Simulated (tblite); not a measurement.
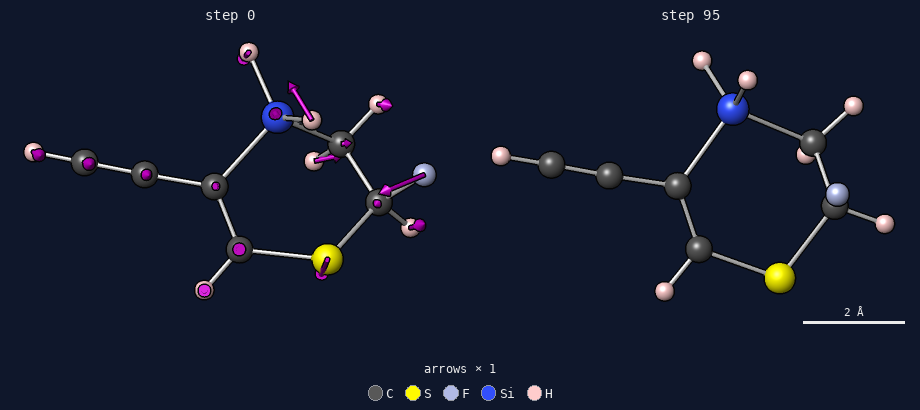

The structure of C$_{6}$H$_{7}$FSSi before (left) and after (right) a relaxation, at one scale. The purple arrows give the displacements, at their true length.

The picture is a ball-and-stick view, seen face on.

The calculation used GFN2-xTB geometry optimisation, gas phase in tblite 0.8.0. 

### Summarise the run.

The energy falls by 62.8 kJ/mol in 95 geometry steps. The atom that moves furthest after the best rigid fit is the F atom (1.20 Å). Largest moves by element: F 1.20 Å, S 1.14 Å, H 1.09 Å, C 0.73 Å, Si 0.43 Å. Near-neighbour distances that change, for instance: S–Si 3.007 → 3.510 Å, C–H 1.129 → 1.089 Å, C–Si 1.873 → 1.909 Å, C–S 1.795 → 1.831 Å. Among the angles between lasting bonds that change: S–C–H 124.7° → 109.6°, C–C–S 118.2° → 129.1°, C–S–C 115.3° → 105.0°. Among other motions, torsion angles change about C–S by about 60°, C–S by about 50°, C–Si by about 45°. Cost: 1.4 s on 1 thread of Arm Neoverse N1 (shared host).
